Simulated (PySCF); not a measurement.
C₂H₉BN₂Si

```csv
atom,x (Å),y (Å),z (Å)
B,-1.0499,1.1401,0.2307
C,-1.3960,-0.3416,-0.2404
C,-0.3106,-1.3712,0.0959
N,0.9969,-1.0291,-0.4386
Si,1.6566,0.4735,0.0717
N,0.2844,1.5079,0.4050
H,-1.9028,1.9280,0.4205
H,-2.3401,-0.6814,0.1915
H,-1.5470,-0.3383,-1.3255
H,-0.2074,-1.4316,1.1830
H,-0.5883,-2.3655,-0.2707
H,1.0746,-1.2704,-1.4146
H,2.4663,1.0676,-0.9924
H,2.3786,0.2771,1.3346
H,0.4803,2.4430,0.7275
```

Geometry: GFN2-xTB.

All numbers below come from PySCF 2.14.0, PBE0/pcSseg-1, SCF density, gas phase, non-relativistic.

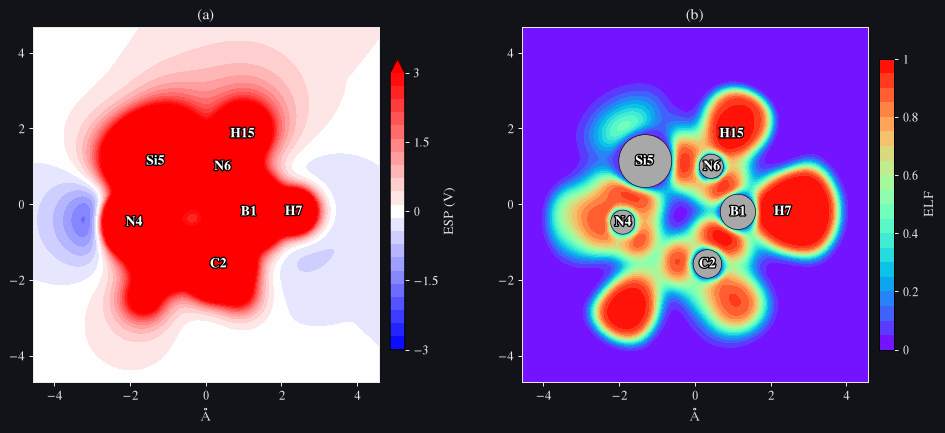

Figure 1. (a) electrostatic potential; (b) electron localisation function on the plane of atoms C2, B1 and H7. Grey discs cover the atomic cores in the ELF map.

Interpret the plot.

Answer. The section cuts through B, C, N, Si and H sites. B–N (1.39 Å): the ELF peaks at about 0.90 between the atoms: a polar covalent bond. C–B (1.59 Å): the ELF peaks at about 1 between the atoms; a shared electron pair. Si–N (1.72 Å): the ELF peaks at about 0.90 between the atoms: a shared but strongly polarised pair. N–H (1.01 Å): the ELF climbs to about 1 towards the hydrogen, as it does in any bond to H: a covalent bond by its length. The ELF also peaks beside N4, away from the bonds: lone-pair regions. In this plane, outside the dense part of the molecule, the potential is most negative (−1.6 V) near N4.

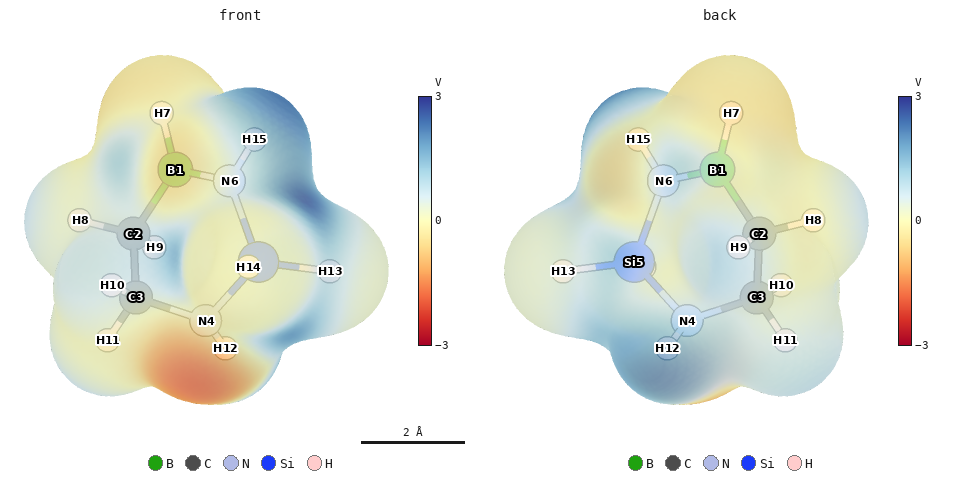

Figure 2. The electrostatic potential painted on the density surface at 0.004 e/bohr³, seen from the front and from behind; red is negative and blue positive.

Where is the surface potential most negative and most positive?

Answer. The most negative region (about −1.6 V, or −37 kcal/mol for a unit charge) lies over N4, the most positive (about +2.4 V, or +55 kcal/mol for a unit charge) over Si5. N4 is a likely acceptor of a hydrogen bond.

Time and hardware: the PBE0/pcSseg-1 NMR shielding run behind this (15 atoms in its input) needed 41 s of wall time on one thread of Arm Neoverse N1, with a peak memory of 0.72 GiB. The host was shared with other jobs.
